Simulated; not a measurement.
**C$_{6}$H$_{14}$FIn (SMILES C[CH](C)[In]([F])[CH](C)C): density, localisation and related maps**

| atom | x (Å) | y (Å) | z (Å) |
| --- | --- | --- | --- |
| C | 1.4475 | 2.3995 | -1.3262 |
| C | 1.6423 | 1.2017 | -0.4065 |
| C | 2.7465 | 0.2840 | -0.9139 |
| In | -0.2094 | 0.0844 | -0.3012 |
| F | -0.5257 | -0.4534 | -2.1960 |
| C | -1.8808 | -0.7385 | 0.8018 |
| C | -1.6876 | -0.7444 | 2.3101 |
| C | -2.2177 | -2.1177 | 0.2527 |
| H | 2.3914 | 2.9473 | -1.4439 |
| H | 1.1262 | 2.0883 | -2.3238 |
| H | 0.7084 | 3.1088 | -0.9430 |
| H | 1.8872 | 1.5481 | 0.6014 |
| H | 2.9520 | -0.5451 | -0.2309 |
| H | 2.4955 | -0.1407 | -1.8896 |
| H | 3.6827 | 0.8443 | -1.0341 |
| H | -2.6997 | -0.0538 | 0.5506 |
| H | -0.8547 | -1.3872 | 2.6107 |
| H | -2.5831 | -1.1319 | 2.8121 |
| H | -1.4946 | 0.2533 | 2.7128 |
| H | -1.4359 | -2.8470 | 0.4875 |
| H | -2.3439 | -2.1077 | -0.8315 |
| H | -3.1464 | -2.4926 | 0.7011 |

Geometry: PBE0-D4/def2-TZVP; core potentials replace the inner electrons of In.

Method: RKS PBE0-D4/def2-TZVPP.

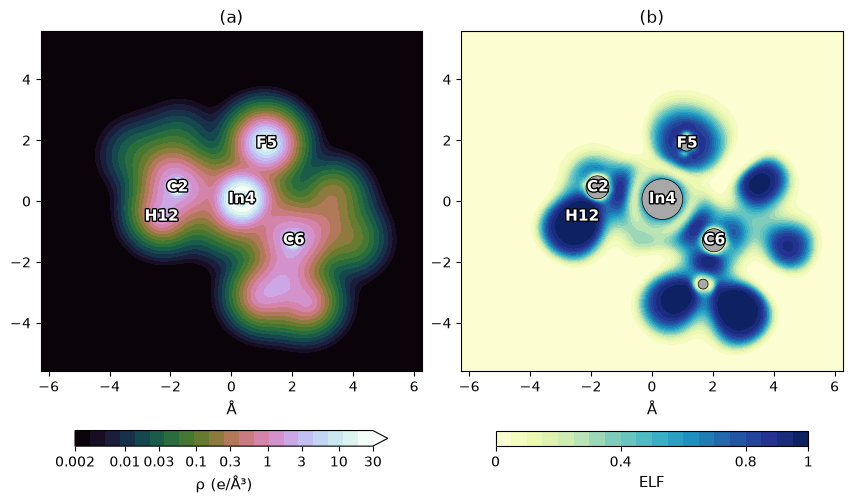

Figure 1. (a) electron density; (b) electron localisation function on the plane of atoms C2, In4 and C6. Grey discs cover the atomic cores in the ELF map.

Q: What do the fields say about this system?

A:
- The section cuts through C, In, F and H sites.
- In–F (1.99 Å): the density is about 0.7 e/Å³ at the midpoint; the ELF peaks at about 0.80 in the valence shell of F, 0.6 Å from its nucleus, and drops to about 0.15 between the two atoms.
- C–In (2.16 Å): ρ is about 0.68 e/Å³ halfway; the ELF peaks at about 0.90 in the valence shell of C, 0.7 Å from its nucleus, and drops to about 0.20 between the two atoms.
- C–H (1.09 Å): the density is about 2 e/Å³ at the midpoint; the ELF climbs to about 1 towards the hydrogen, as it does in any bond to H: a covalent bond by its length.
- The ELF also peaks beside F5, away from the bonds: lone-pair regions.

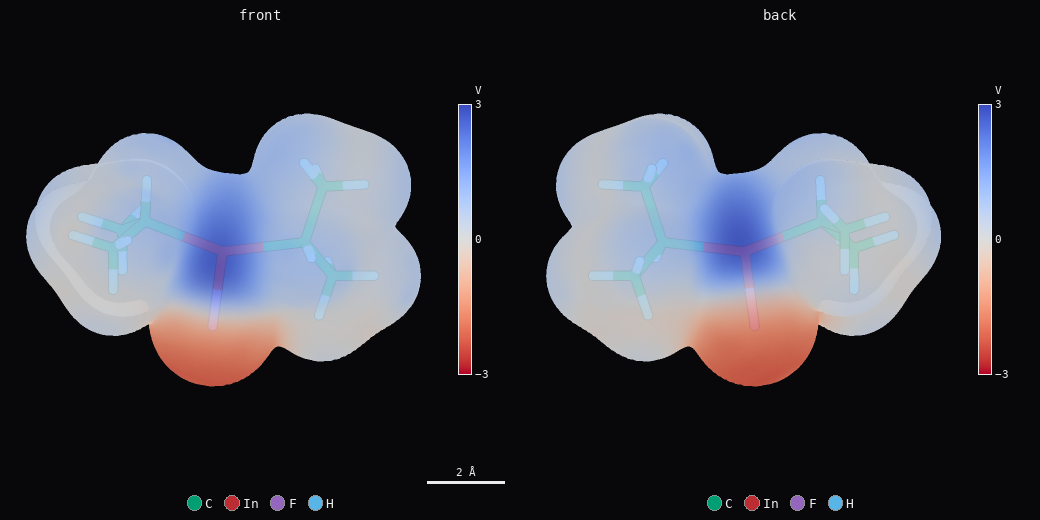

Figure 2. The electrostatic potential painted on the density surface at 0.002 e/bohr³, seen from the front and from behind; the colour scale runs from red (negative) to blue (positive).

Q: Which sites attract a positive test charge, and which a negative one?

A: A positive charge is drawn to the negative regions and a negative charge to the positive ones. The most negative region (about −2.2 V) lies over F5, the most positive (about +2.6 V) over In4.

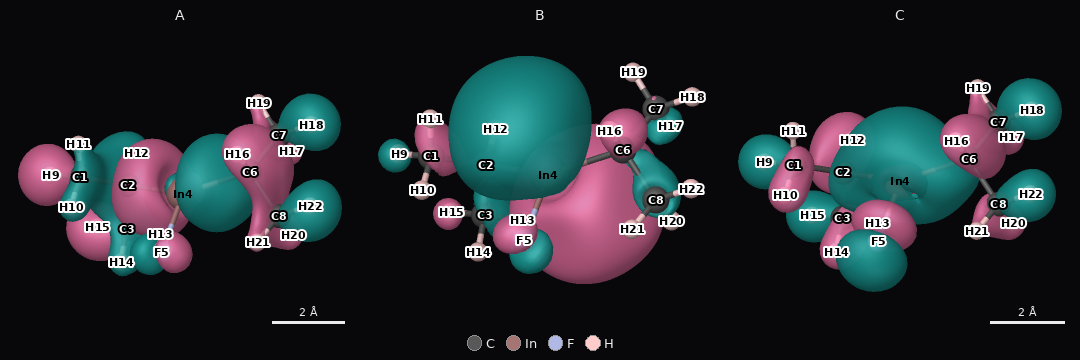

Figure 3. Three frontier orbitals at ±0.06 Å⁻³ᐟ² (teal and pink are the two phases), in no order.

Q: Which picture is the HOMO−1, the HOMO and the LUMO?

A: C is the HOMO−1 (−8.07 eV). Its weight (Hirshfeld) is mainly on In4 (about 30 %), F5 (about 25 %), C2 (about 10 %) and C6 (about 10 %). A is the HOMO (−6.68 eV). Its weight (Hirshfeld) is mainly on C2 (about 20 %), C6 (about 20 %) and In4 (about 20 %). B is the LUMO (−1.07 eV). Its weight (Hirshfeld) is mainly on In4 (about 65 %).

Q: What is the HOMO–LUMO gap?

A: 5.61 eV between the orbital energies.

Run time: the PBE0-D4/def2-TZVPP single point behind this (22 atoms in its input) took 2.9 s (wall time) on one NVIDIA H100 GPU, with 4 threads of AMD EPYC 7R13. The command was `dft run in.yaml --threads 4 --pin off --events-out ev --progress --plain --max-ram 46080MiB --backend cuda --devices 0, --max-vram 37GiB`. The host and GPU were shared, so the time is rough. The program was a development build.
